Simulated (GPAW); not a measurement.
# Ballistic transport through a Ga chain with a P atom bridging one bond, cheap and dear, part 2 of 2

Wanted: the zero-bias transmission of a Ga chain with a P atom bridging one bond on a ladder of levels, with run times.

GPAW 26.7.0; GPAW LCAO, PAW setups; Landauer transmission from Green's functions with principal layers (ASE), zero bias.

So far, transmission at the Fermi level (one spin): step 2 (double-zeta polarised basis, PBE, GPAW) 0.939; step 3 (basis szp(dzp), PBE, GPAW) 0.846; step 4 (basis sz(dzp), PBE, GPAW) 0.797; step 5 (RPBE) 0.929.

## Step 8: SCF mesh 1×1×6

The SCF mesh sets the Fermi level of the repeated cell.

This step: GPAW LCAO, PAW setups; Landauer transmission from Green's functions with principal layers (ASE), zero bias (GPAW 26.7.0).

run.py reads:

```python
import json
import numpy as np
from ase import Atoms
from ase.transport.calculators import TransportCalculator
from gpaw import GPAW, FermiDirac
from gpaw.lcao.tools import get_lcao_hamiltonian
from scipy.linalg import eigh

# The junction with lead layers at both ends, along the third cell vector
device = Atoms(
    ['Ga', 'Ga', 'Ga', 'Ga', 'Ga', 'P', 'Ga', 'Ga', 'Ga', 'Ga', 'Ga'],
    positions=[
        [4.50000, 4.50000, 1.27500],
        [4.50000, 4.50000, 3.82500],
        [4.50000, 4.50000, 6.37500],
        [4.50000, 4.50000, 8.92500],
        [4.50000, 4.50000, 11.47500],
        [6.29460, 4.50000, 12.85000],
        [4.50000, 4.50000, 14.22500],
        [4.50000, 4.50000, 16.77500],
        [4.50000, 4.50000, 19.32500],
        [4.50000, 4.50000, 21.87500],
        [4.50000, 4.50000, 24.42500]],
    cell=[[9.0, 0.0, 0.0], [0.0, 9.0, 0.0], [0.0, 0.0, 25.7]],
    pbc=True)

# One principal layer of the lead: the first 3 atoms of the device
lead = Atoms(
    ['Ga', 'Ga', 'Ga'],
    positions=[
        [4.50000, 4.50000, 1.27500],
        [4.50000, 4.50000, 3.82500],
        [4.50000, 4.50000, 6.37500]],
    cell=[[9.0, 0.0, 0.0], [0.0, 9.0, 0.0], [0.0, 0.0, 7.65]],
    pbc=True)

settings = dict(mode='lcao', basis='dzp', xc='PBE', h=0.2,
                occupations=FermiDirac(0.1), maxiter=250,
                mixer=dict(beta=0.1, nmaxold=8, weight=100.0),
                convergence=dict(density=0.0001))
energies = np.arange(-2, 2 + 1e-9, 0.05)
eta = 0.0001
n1, n2 = 1, 1
# k and -k transmit alike, so half of the mesh across the current serves
mesh = [(i, j) for i in range(n1) for j in range(n2) if (i, j) <= (-i % n1, -j % n2)]
weights = np.array([1 if (i, j) == (-i % n1, -j % n2) else 2 for i, j in mesh]) / (n1 * n2)

# [... helper functions left out ...]
fermi_lead = ground_state(lead, (1, 1, 15), 'lead.txt')
fermi_device = ground_state(device, (1, 1, 6), 'device.txt')
# [... loop over the mesh left out, but for ...]
        # Shift the lead onto the potential of the device's first layer
        shift = ((H[:, 0, 0] - H0[:, 0, 0]) / S0[0, 0]).real.mean()
# [...]
kT = 8.617333e-5 * 300
bias = [0.1, 0.2, 0.5, 1.0, 1.5, 2.0]
# [... integrals and printing left out ...]
```

Command:

```sh
$ OMP_NUM_THREADS=1 OPENBLAS_NUM_THREADS=1 python run.py
```

Log:

```text
basis functions: device 143, principal layer 39
Fermi level: lead -2.8498 eV, device -2.8606 eV; lead shifted by -0.0148 eV
largest coupling past the next layer 6.03e-05 eV, largest misfit of the first layer 0.055 eV
  E-E_F (eV)   T (one spin)  [channel counts left out]
    -2.000    4.4704e-01
    -1.950    4.2963e-01
    -1.900    4.1073e-01
    -1.850    3.9008e-01
    -1.800    3.6725e-01
    -1.750    3.4152e-01
    -1.700    3.1160e-01
    -1.650    2.7482e-01
    -1.600    2.2461e-01
    -1.550    1.3925e-01
    -1.500    2.5518e-06
    -1.450    9.3926e-01
    -1.400    4.8391e-01
    -1.350    3.5680e-01
    -1.300    2.9227e-01
    -1.250    2.4663e-01
[...]
1.650    1.1411e+00
     1.700    1.1340e+00
     1.750    1.1265e+00
     1.800    1.1187e+00
     1.850    1.1105e+00
     1.900    1.1023e+00
     1.950    1.0941e+00
     2.000    1.0862e+00
conductance at 300 K: 0.93226 G0 a cell; thermopower -5.089 uV/K
current from the zero-bias T(E) at 0.1 V: 7.2016 uA
current from the zero-bias T(E) at 0.2 V: 14.267 uA
current from the zero-bias T(E) at 0.5 V: 32.703 uA
current from the zero-bias T(E) at 1.0 V: 54.017 uA
current from the zero-bias T(E) at 1.5 V: 75.739 uA
current from the zero-bias T(E) at 2.0 V: 99.104 uA
```

Wall time 39 s (1 thread of Arm Neoverse V2, shared host); peak memory 0.91 GiB.

This step gave:

| Quantity | Value |
| --- | --- |
| conductance | 0.9323 G₀ |
| thermopower | -5.089 μV/K |
| largest coupling past the next principal layer | 6.03e-5 eV |
| largest misfit of the first principal layer | 0.05486 eV |
| shift that aligns the lead | -0.01479 eV |
| transmission at the Fermi level (one spin) | 0.9405 |

One spin. Transmission, zone mean against energy, zero at the Fermi level:

```tsv
energy (eV)	transmission, zone mean
-2.000	0.447
-1.800	0.367
-1.600	0.225
-1.450	0.939
-1.400	0.484
-1.200	0.209
-1.000	0.0965
-0.800	0.0262
-0.600	9.0e-4
-0.400	2.0e-5
-0.200	0.566
0.000	0.940
0.200	1.00
0.400	1.06
0.600	1.11
0.800	1.15
1.000	1.17
1.200	1.17
1.400	1.17
1.600	1.15
1.800	1.12
2.000	1.09
```

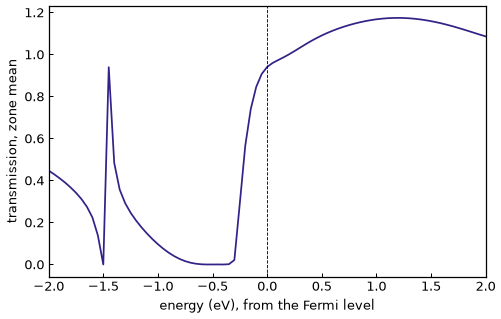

Transmission, zone mean, plotted against energy.

Not self-consistent under bias; the bias window is split evenly. Current through one cell, from the zero-bias transmission against bias:

```tsv
bias (V)	current through one cell, from the zero-bias transmission (μA)
0.100	7.20
0.200	14.3
0.500	32.7
1.000	54.0
1.500	75.7
2.000	99.1
```

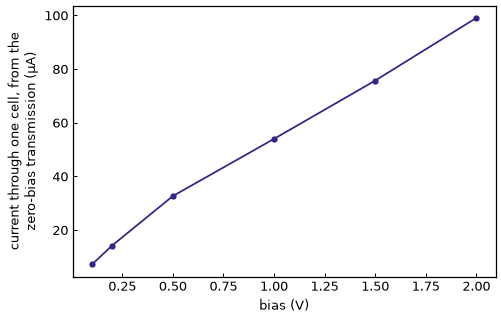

Current through one cell, from the zero-bias transmission against bias.

Transmission of the three most open eigenchannels against energy, zero at the Fermi level:

```tsv
energy (eV)	channel 1	channel 2	channel 3
-2.000	0.447	5.2e-11	0
-1.800	0.367	5.1e-11	0
-1.600	0.225	5.0e-11	0
-1.400	0.484	4.9e-11	0
-1.200	0.209	4.8e-11	0
-1.000	0.0965	4.7e-11	0
-0.800	0.0262	4.9e-11	0
-0.600	9.0e-4	9.8e-11	0
-0.400	2.0e-5	9.6e-10	8.9e-12
-0.200	0.512	0.0459	0.00884
0.000	0.720	0.181	0.0393
0.200	0.775	0.159	0.0661
0.400	0.851	0.138	0.0751
0.600	0.904	0.133	0.0769
0.800	0.933	0.135	0.0790
1.000	0.950	0.136	0.0817
1.200	0.961	0.129	0.0842
1.400	0.969	0.113	0.0857
1.600	0.974	0.0874	0.0859
1.800	0.978	0.0847	0.0558
2.000	0.981	0.0825	0.0231
```

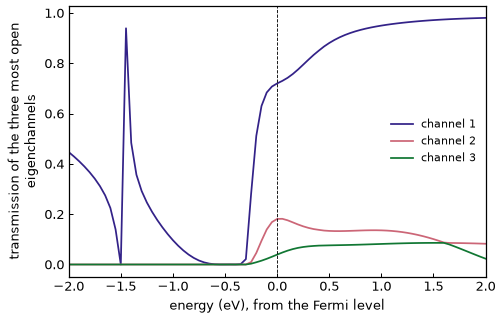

Transmission of the three most open eigenchannels against energy.

The conductance equals that of the dzp run to 0.2 %.

## Step 9: Another change of settings

A last run, with other settings again.

Edit run.py of step 8 so:

```diff
@@ -36,4 +36,4 @@
 
-settings = dict(mode='lcao', basis='dzp', xc='PBE', h=0.2,
-                occupations=FermiDirac(0.1), maxiter=250,
+settings = dict(mode='lcao', basis='dzp', xc='pbe96', h=0.2,
+                occupations=FermiDirac(0.1), maxiter=75,
                 mixer=dict(beta=0.1, nmaxold=8, weight=100.0),
@@ -49,3 +49,3 @@
 fermi_lead = ground_state(lead, (1, 1, 15), 'lead.txt')
-fermi_device = ground_state(device, (1, 1, 6), 'device.txt')
+fermi_device = ground_state(device, (1, 1, 3), 'device.txt')
 # [... loop over the mesh left out, but for ...]
```

Log:

```text
NameError: Unknown functional: pbe96.
```

Wall time 0.69 s (1 thread); peak memory 0.1 GiB.

The input was rejected at the start.

The program's message: “NameError: Unknown functional: pbe96.”

The change that led to it: xc = "pbe96".

## Step 10: Results

| Quantity | Value |
| --- | --- |
| conductance | 0.931 G₀ |
| transmission at the Fermi level, mean of the spins | 0.939 |
| thermopower | -5.12 μV/K |

**Reading.** In the dzp basis the junction conducts 0.931 G₀ at 300 K, with T = 0.939 a spin at the Fermi level; no smaller basis tried comes within 10 % of that conductance. At the Fermi level the three most open eigenchannels pass 0.72, 0.18 and 0.039. The negative thermopower says that the thermally weighted transmission is larger above the Fermi level, as for electron-like transport. Measured against the first run (dzp), the nearest curve is that of dzp-RPBE (r.m.s. 0.10) and the farthest that of sz (0.17). Over the compared runs wall time goes from 20 s (sz) to 32 s (dzp-RPBE), on a shared host. The geometry was built from estimated bond lengths and not relaxed, so the numbers describe this model structure. The run had no spin polarisation, so a magnetic state, which chains and small molecules with open shells often have, wasn't tested. An evenly spaced straight chain is an idealisation: free chains tend to dimerise, zigzag or, where a band edge lies near the Fermi level, turn magnetic. The currents use the zero-bias T(E) throughout, which holds only while the bias is small against the distance to the nearest feature. The energy step is wider than the thermal energy, so the conductance and thermopower rest on interpolation of T(E).

[Logs are printed without paths, hosts, clocks, repeated set-up lines and the standing remarks that a program may print on its own settings, such as how far it seeks lower states.]

[Hosts, paths, dates, database ids (printed as entryN), source tags and the programs' standing remarks are cut or masked in the printed files.]
